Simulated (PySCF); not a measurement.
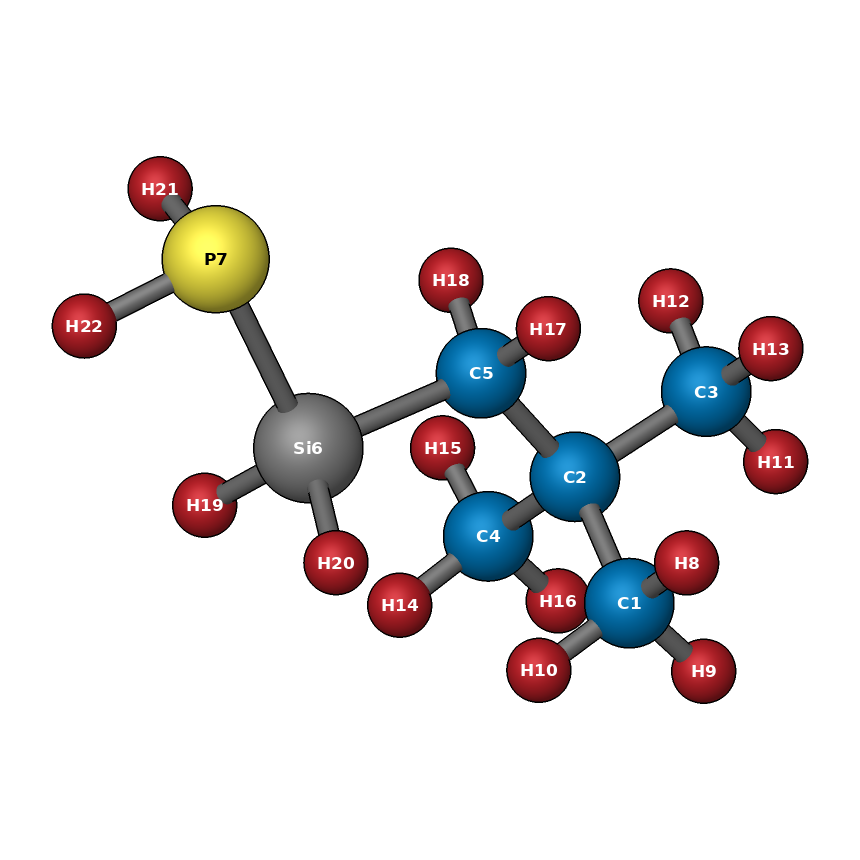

The geometry was computed by an optimisation with GFN2-xTB. No frequency run is at hand to confirm it as a minimum. Method: GIAO PBE0/pcSseg-1 NMR shielding, non-relativistic, gas phase (PySCF 2.14.0). Principal shieldings σ11 ≤ σ22 ≤ σ33, span Ω = σ33 − σ11, skew κ = 3(σiso − σ22)/Ω.

Give the shielding tensors of the P atoms.

```
atom    σ11    σ22    σ33   σiso      Ω     κ
  P7  556.3  610.3  711.9  626.2  155.5  0.31
```

Shieldings and span in ppm.

The geometry is semi-empirical. Around P, Si such bond lengths and angles can be off by a tenth of an ångström or more and by several degrees, and values that hang on the shape move with them.

The PBE0/pcSseg-1 NMR shielding run behind this (22 atoms in its input) needed 43 s of wall time on one thread of Arm Neoverse V1, with a peak memory of 0.95 GiB. The host was shared with other jobs.
